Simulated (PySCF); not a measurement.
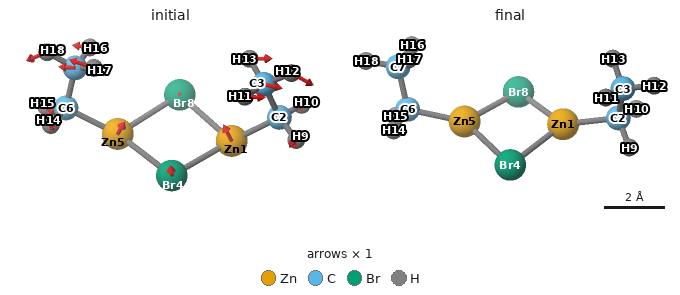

The structure of C4H10Br2Zn2 before (left) and after (right) a relaxation, at one scale. The red arrows give the displacements, at their true length.

The picture is a ball-and-stick view, seen at a tilt.

The start comes from GFN2-xTB. Its atoms were then displaced at random by about 0.03 Å.

Level of theory: PBE0-D3(BJ)/def2-SVP geometry optimisation, gas phase in PySCF 2.14.0, density-fitted response routines. 

Question: Describe what moved and what it gained.

Answer: After 21 geometry steps the energy has fallen by 85.0 kJ/mol. The atom that moves furthest after the best rigid fit is H18 (0.91 Å). Largest moves by element: H 0.91 Å, Zn 0.70 Å, C 0.67 Å, Br 0.46 Å. Some distances before and after: Zn1–Br8 2.704 → 2.467 Å, Br4–Zn5 2.678 → 2.474 Å, Zn5–Br8 2.685 → 2.501 Å, Zn1–Br4 2.562 → 2.480 Å. Among the angles between lasting bonds that change: C2–Zn1–Br8 121.3° → 136.5°, Zn1–Br4–Zn5 95.0° → 84.6°, Br4–Zn5–Br8 85.7° → 93.9°. Cost: 11 min on 2 threads of AMD EPYC 7R43 64-Core Processor, with other jobs on the host.
